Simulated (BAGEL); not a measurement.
**C2H6BS (SMILES [CH2]B(C)S) at UHF/6-31G(d) (density fitting with qzvpp-jkfit, spherical functions)**

Aim: the vertical ionisation energy of C2H6BS at UHF/6-31G* (density fitting with qzvpp-jkfit, spherical functions), from 2 runs. 

The calculation is run with BAGEL 1.2.2.

1 further run of the same task is left out (it didn't finish).

### Step 1. Starting point

The species is C2H6BS (10 atoms), meant as a doublet with charge 0. As SMILES, `[CH2]B(C)S`. The coordinates come from a PBE0-D4/def2-TZVP relaxation. This is one conformer, not always the lowest.

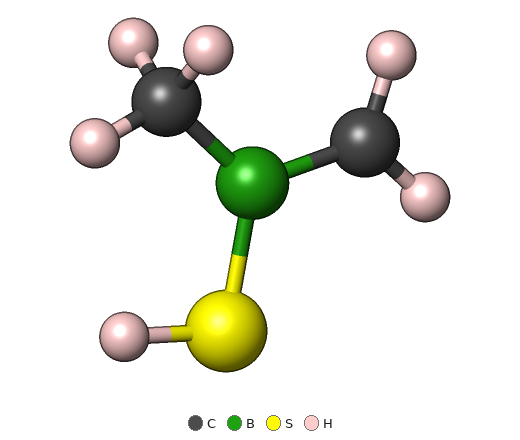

Viewed from a chosen angle; carbon dark grey, boron green, sulfur yellow, hydrogen pink.

### Step 2. A single-point energy at UHF/6-31G(d) (density fitting with qzvpp-jkfit, spherical functions)

File input.json:

```json
{ "bagel": [

{
  "title": "molecule",
  "basis": "6-31gs.json",
  "df_basis": "qzvpp-jkfit",
  "angstrom": true,
  "geometry": [
    { "atom": "C", "xyz": [      -1.347600,       0.728200,      -0.615700 ] },
    { "atom": "B", "xyz": [       0.025800,       0.124300,      -0.335600 ] },
    { "atom": "C", "xyz": [       0.392000,      -0.530200,       1.042800 ] },
    { "atom": "S", "xyz": [       1.179000,       0.205800,      -1.720200 ] },
    { "atom": "H", "xyz": [      -2.134400,       0.746700,       0.133900 ] },
    { "atom": "H", "xyz": [      -1.625600,       1.172700,      -1.567200 ] },
    { "atom": "H", "xyz": [      -0.198300,      -1.444600,       1.177900 ] },
    { "atom": "H", "xyz": [       0.112100,       0.129900,       1.870400 ] },
    { "atom": "H", "xyz": [       1.443700,      -0.796500,       1.159200 ] },
    { "atom": "H", "xyz": [       2.236400,      -0.387500,      -1.142600 ] }
  ]
},

{
  "title": "uhf",
  "nopen": 1
},

{
  "title": "print",
  "file": "orbitals.molden",
  "orbitals": true
}

]}
```

The basis set 6-31G* is read from a file made from the Basis Set Exchange's data (not shown).

Launch:

```
$ BAGEL_NUM_THREADS=1 BAGEL input.json > input.out
```

What it wrote:

```text
* using 1 threads per process

  ===============================================================
  ===============================================================

  *** Geometry ***

  { "atom" : "C", "xyz" : [     -2.546595,      1.376099,     -1.163504 ] },
  { "atom" : "B", "xyz" : [      0.048755,      0.234893,     -0.634192 ] },
  { "atom" : "C", "xyz" : [      0.740773,     -1.001933,      1.970606 ] },
  { "atom" : "S", "xyz" : [      2.227987,      0.388906,     -3.250707 ] },
  { "atom" : "H", "xyz" : [     -4.033431,      1.411058,      0.253034 ] },
  { "atom" : "H", "xyz" : [     -3.071939,      2.216082,     -2.961579 ] },
  { "atom" : "H", "xyz" : [     -0.374733,     -2.729898,      2.225908 ] },
  { "atom" : "H", "xyz" : [      0.211838,      0.245475,      3.534544 ] },
  { "atom" : "H", "xyz" : [      2.728198,     -1.505167,      2.190571 ] },
  { "atom" : "H", "xyz" : [      4.226184,     -0.732269,     -2.159201 ] },

  Number of auxiliary basis functions:      461

  Since a DF basis is specified, we compute 2- and 3-index integrals:
    o Being stored without compression. Storage requirement is 0.019 GB

  Number of basis functions:       72
  Number of electrons      :       39

    * METHOD: MOLECULE                             0.21

  *** Open-shell HF ***

  === Nuclear Repulsion ===
   136.1614714340

      * DIIS with orbital gradients will be used.

  === UHF iteration (6-31gs.json) ===
      0       -501.29360152          0.03053206           0.09
      1       -501.40633471          0.01132507           0.09
      2       -501.42321704          0.00476723           0.09
      3       -501.42658872          0.00122846           0.09
      4       -501.42738969          0.00036375           0.09
      5       -501.42754006          0.00018952           0.09
      6       -501.42759996          0.00003367           0.09
      7       -501.42760634          0.00001380           0.09
      8       -501.42760826          0.00000516           0.09
      9       -501.42760861          0.00000299           0.09
     10       -501.42760873          0.00000158           0.09
     11       -501.42760875          0.00000067           0.09
     12       -501.42760875          0.00000031           0.09
     13       -501.42760875          0.00000011           0.09
     14       -501.42760875          0.00000005           0.09
     15       -501.42760875          0.00000002           0.09
     16       -501.42760875          0.00000001           0.09
    * SCF iteration converged.

    * S^2 (UHF) is 0.7592

    * Permanent dipole moment:
           (    0.196978,     0.134661,    -0.535338) a.u.

    * METHOD: UHF                                  1.67

    * METHOD: PRINT                                0.01

  ===============================================================
```

Run time: 2 s. Hardware: 1 thread of Arm Neoverse V1, shared host; peak memory 0.099 GiB.

### Step 3. The singlet cation, same level

File job.json:

```json
{ "bagel" : [

{
  "title" : "molecule",
  "basis" : "6-31gs.json",
  "df_basis" : "qzvpp-jkfit",
  "angstrom" : true,
  "geometry" : [
    { "atom" : "C", "xyz" : [   -1.347600,    0.728200,   -0.615700 ] },
    { "atom" : "B", "xyz" : [    0.025800,    0.124300,   -0.335600 ] },
    { "atom" : "C", "xyz" : [    0.392000,   -0.530200,    1.042800 ] },
    { "atom" : "S", "xyz" : [    1.179000,    0.205800,   -1.720200 ] },
    { "atom" : "H", "xyz" : [   -2.134400,    0.746700,    0.133900 ] },
    { "atom" : "H", "xyz" : [   -1.625600,    1.172700,   -1.567200 ] },
    { "atom" : "H", "xyz" : [   -0.198300,   -1.444600,    1.177900 ] },
    { "atom" : "H", "xyz" : [    0.112100,    0.129900,    1.870400 ] },
    { "atom" : "H", "xyz" : [    1.443700,   -0.796500,    1.159200 ] },
    { "atom" : "H", "xyz" : [    2.236400,   -0.387500,   -1.142600 ] }
  ]
},
{
  "title" : "hf",
  "charge" : 1
},
{
  "title" : "print",
  "file" : "orbitals.molden",
  "orbitals" : true
}

]}
```

The basis set 6-31G* is read from a file made from the Basis Set Exchange's data (not shown).

Launch:

```
$ BAGEL_NUM_THREADS=1 BAGEL job.json > job.out
```

What it wrote:

```text
* using 1 threads per process

  ===============================================================
  ===============================================================

  *** Geometry ***

  { "atom" : "C", "xyz" : [     -2.546595,      1.376099,     -1.163504 ] },
  { "atom" : "B", "xyz" : [      0.048755,      0.234893,     -0.634192 ] },
  { "atom" : "C", "xyz" : [      0.740773,     -1.001933,      1.970606 ] },
  { "atom" : "S", "xyz" : [      2.227987,      0.388906,     -3.250707 ] },
  { "atom" : "H", "xyz" : [     -4.033431,      1.411058,      0.253034 ] },
  { "atom" : "H", "xyz" : [     -3.071939,      2.216082,     -2.961579 ] },
  { "atom" : "H", "xyz" : [     -0.374733,     -2.729898,      2.225908 ] },
  { "atom" : "H", "xyz" : [      0.211838,      0.245475,      3.534544 ] },
  { "atom" : "H", "xyz" : [      2.728198,     -1.505167,      2.190571 ] },
  { "atom" : "H", "xyz" : [      4.226184,     -0.732269,     -2.159201 ] },

  Number of auxiliary basis functions:      461

  Since a DF basis is specified, we compute 2- and 3-index integrals:
    o Being stored without compression. Storage requirement is 0.019 GB

  Number of basis functions:       72
  Number of electrons      :       39

    * METHOD: MOLECULE                             0.21

  *** RHF ***

  === Nuclear Repulsion ===
   136.1614714340

      * DIIS with orbital gradients will be used.

  === RHF iteration (6-31gs.json) ===
      0       -500.99730879          0.01414996           0.04
      1       -501.09173359          0.00469239           0.04
      2       -501.10267181          0.00169740           0.04
      3       -501.10461239          0.00040399           0.04
      4       -501.10480689          0.00019887           0.04
      5       -501.10487691          0.00008398           0.04
      6       -501.10489013          0.00002620           0.04
      7       -501.10489168          0.00000860           0.04
      8       -501.10489182          0.00000189           0.04
      9       -501.10489182          0.00000055           0.04
     10       -501.10489182          0.00000018           0.04
     11       -501.10489182          0.00000008           0.04
     12       -501.10489182          0.00000003           0.04
     13       -501.10489182          0.00000001           0.04
     14       -501.10489182          0.00000001           0.04
    * SCF iteration converged.

    * Permanent dipole moment:
           (    1.844778,    -0.557159,    -0.296346) a.u.

    * METHOD: HF                                   0.78

    * METHOD: PRINT                                0.01

  ===============================================================
```

Wall time 1.1 s (1 thread of Arm Neoverse V1, shared host); peak memory 0.099 GiB.

### Step 4. What came out

Level: UHF/6-31G* (density fitting with qzvpp-jkfit, spherical functions).

```
                                          quantity          value
                      doublet C2H6BS: total energy  -501.42761 Eh
                     doublet C2H6BS: dipole moment         1.49 D
                              doublet C2H6BS: ⟨S²⟩          0.759
                      singlet cation: total energy  -501.10489 Eh
                       singlet cation: HOMO energy      -15.87 eV
                       singlet cation: LUMO energy       -7.27 eV
                     singlet cation: HOMO–LUMO gap        8.60 eV
vertical ionisation energy (to the singlet cation)       8.782 eV
```

**Reading.** The vertical ionisation energy comes to 8.78 eV (847 kJ/mol). Only the singlet of the ionised species was computed; a triplet could lie lower.
